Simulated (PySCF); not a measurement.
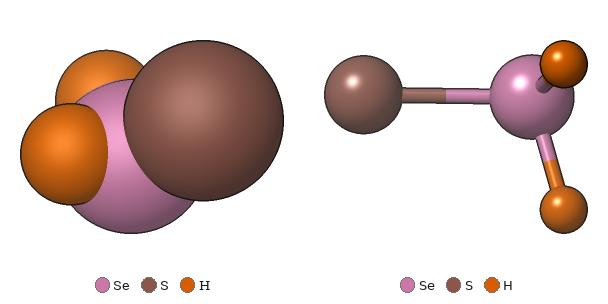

The same structure drawn twice, from different directions.

The geometry was computed by an optimisation with PBE0/def2-TZVP.

Description:

The molecule is H2SSe. The point group is Cs. Coordination: 1 Se trigonal pyramidal.

Timing: the calculation behind this (4 atoms in its input) took 16 s of wall time on 4 threads (processor not recorded).
